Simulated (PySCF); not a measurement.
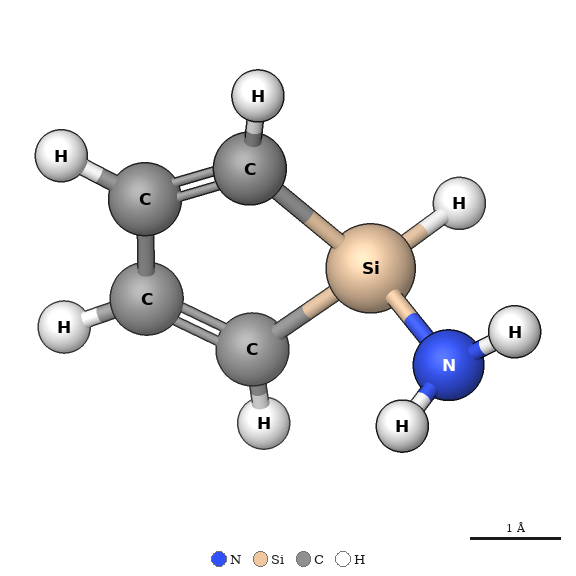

Rendered structure (ball-and-stick style). Multiple sticks mark multiple bonds (one Kekulé form).

The computed structure is the end point of a GFN2-xTB optimisation. No frequency run is at hand to confirm it as a minimum.

> What is the molecular formula?

C4H7NSi, 13 atoms: 4 carbon, 7 hydrogen, 1 nitrogen and 1 silicon.

> Name functional groups in it.

Among them: alkene, Si–H bond, Si–N bond.

The parts below concern this one geometry. Atoms keep their numbers from picture to picture.

Polarisability

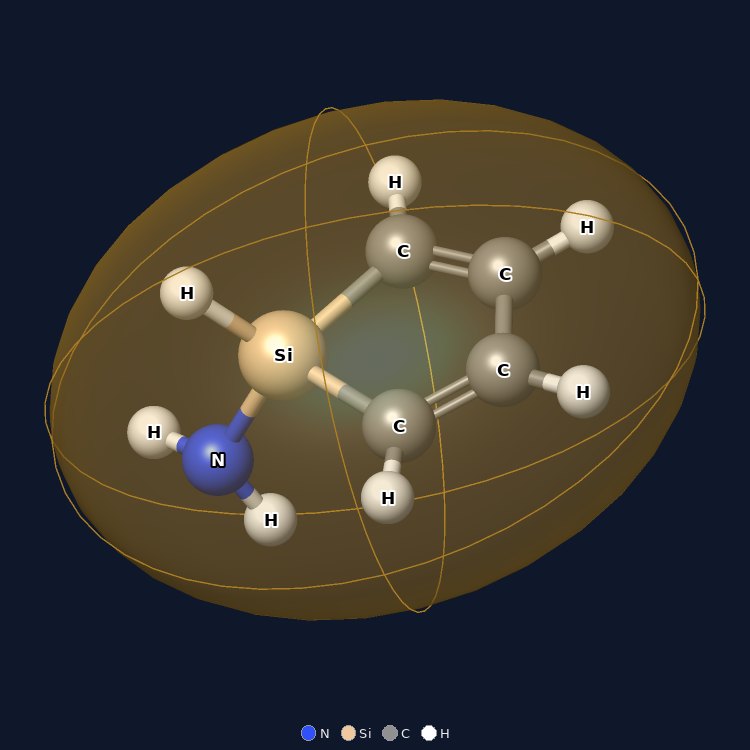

The ellipsoid shows the static dipole polarisability: its half-axes are proportional to the principal values. No frequency run is at hand to confirm it as a minimum. Computed with CAM-B3LYP/def2-SVPD (PySCF 2.14.0).

> How large and how anisotropic is the polarisability?

Principal values 58.0, 76.7, 91.8 bohr³; mean 75.5 bohr³ (11.18 Å³); anisotropy 29.3 bohr³, so the longest axis is 1.58 times the shortest.

Core levels

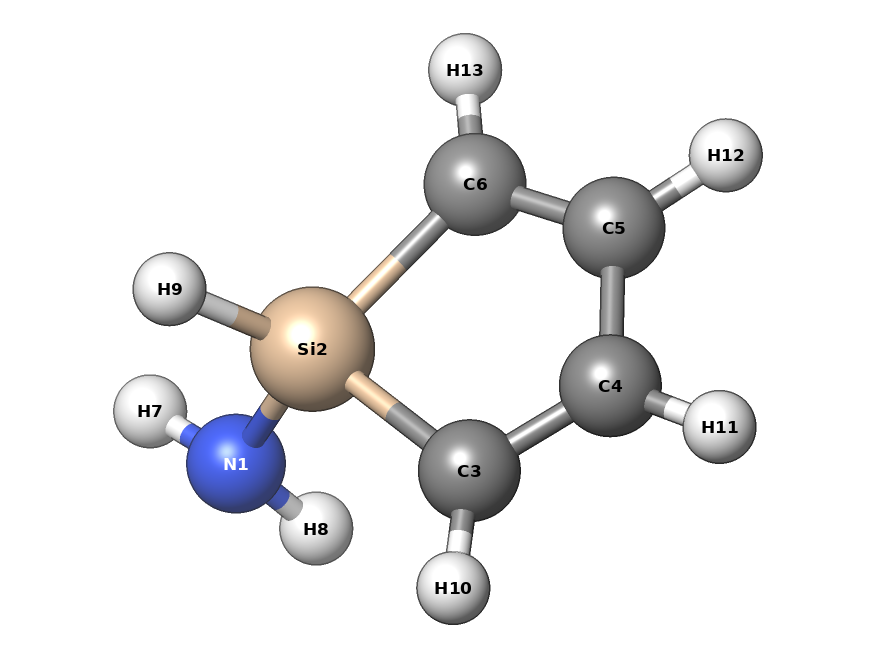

No frequency run is at hand to confirm it as a minimum. Properties computed with delta-SCF UKS SCAN, pcX-2 on the ionised atom, pcseg-1 elsewhere, spin-free X2C (PySCF 2.14.0).

Give the core-electron binding energies (to vacuum; p and d levels without spin–orbit splitting) of N1 1s, Si2 1s, Si2 2p, C3 1s, C4 1s.

```csv
atom,level,binding energy (eV)
N1,1s,404.6
Si2,1s,1846.4
Si2,2p,106.7
C3,1s,289.2
C4,1s,290.3
```

Excitation

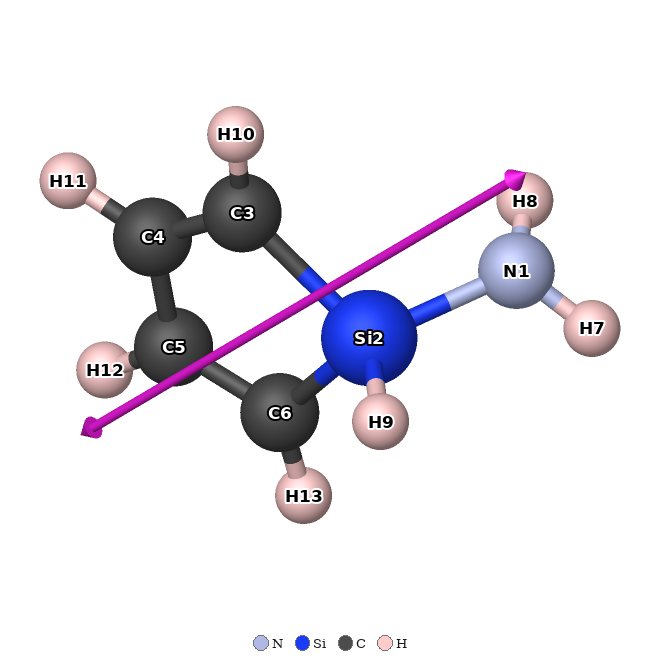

The double arrow shows the direction of the transition dipole to excited singlet state 5 (its length means nothing). No frequency run is at hand to confirm it as a minimum. Method: TDDFT CAM-B3LYP/def2-SVPD, vertical, gas phase, core orbitals frozen in the response (PySCF 2.14.0).

> How is the transition polarised?

Nearly parallel to the Si2–C6 bond.

> Give its energy, strength and character.

6.60 eV (188 nm), oscillator strength 0.039, of mixed character, with the largest part HOMO−3 → LUMO (weight 0.43); transition dipole 1.25 D.

The geometry is semi-empirical. Around Si such bond lengths and angles can be off by a tenth of an ångström or more and by several degrees, and values that hang on the shape move with them.

Cost: of two timed runs behind this (inputs of 13 atoms), the shorter took 22 s of wall time and the longer 53 s, on one thread of Arm Neoverse V1. Among them: TDDFT CAM-B3LYP/def2-SVPD, 22 s. The hosts were shared, so the times are rough.
